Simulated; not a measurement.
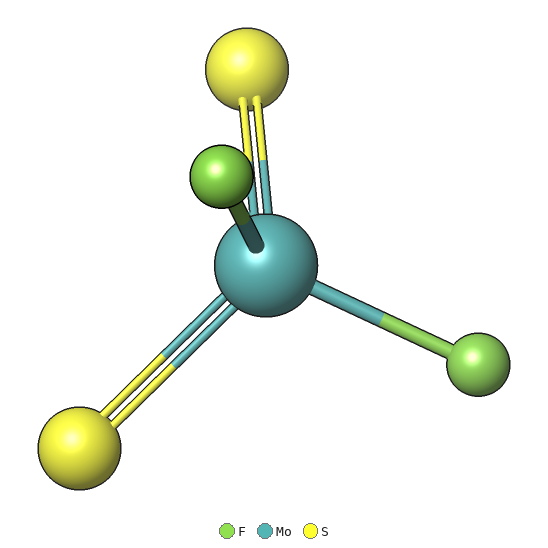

The picture shows the input geometry.

The calculation was set up as follows.

```yaml
crystal:
  periodic: [false, false, false]
  atoms:
    - {symbol: F, position_ang: [-0.848917, -0.082193, 1.663993]}
    - {symbol: Mo, position_ang: [0.040030, -0.059422, 0.064946]}
    - {symbol: F, position_ang: [1.593475, -1.025876, 0.086587]}
    - {symbol: S, position_ang: [-1.212945, -0.823386, -1.418063]}
    - {symbol: S, position_ang: [0.478358, 1.917177, -0.438863]}
basis:
  gaussian: {orbitals: def2-SVP}
hamiltonian: {xc: {name: PBE}, dispersion: d4}
md: {timestep: 1 fs, n_steps: 30, ensemble: nvt_langevin, temperature: 300, initial_velocities: maxwell_boltzmann, friction: 0.01, seed: 693}
```

It was started with:

```sh
dft run in.yaml --threads 4 --pin off --events-out ev --progress --plain --max-ram 10444MiB
```

What the program printed (its end):

```
mean field -28941.35530179 eV, -1063.5751901856 hartree, gradient 2.2e-5 eV, S^2 0.000000; 1 other end points of the search recorded, 0 dependent functions left out
the calculation of the forces begins
reference -28941.35536792 eV, -1063.5751926157 hartree; 32, 32 occupied and 63, 63 virtual orbitals, 1009 factors
md step    30: t =    30.00 fs  T =   148.5 K  F+E_penalty+E_count = -28941.54817337 eV  E_kin = 0.095991 eV  (30 SCF iters, 3 dispersion substeps)
Total energy: -28941.54823949 eV, -1063.5822805154 hartree
Atom 0 at    -0.946463    -0.003525     1.652881 Å, force     0.067656    -0.063776    -0.080084 eV/Å
Atom 1 at     0.019350    -0.089968     0.078661 Å, force    -1.126393     0.883075    -1.340684 eV/Å
Atom 2 at     1.572621    -1.033597     0.096594 Å, force     0.638710    -0.438415     0.132599 eV/Å
Atom 3 at    -1.217053    -0.933431    -1.493155 Å, force     0.658914     0.476160     0.977686 eV/Å
Atom 4 at     0.513845     1.916344    -0.531499 Å, force    -0.238888    -0.857043     0.310483 eV/Å
Dipole moment:     0.050090    -0.045825     0.083219 e Å
```

Self-consistency was reached.

Time and hardware: the run behind this (5 atoms in its input) took 27 s (wall time) on 4 threads of Arm Neoverse V2. The host was shared, so the time is rough. The program was a development build.
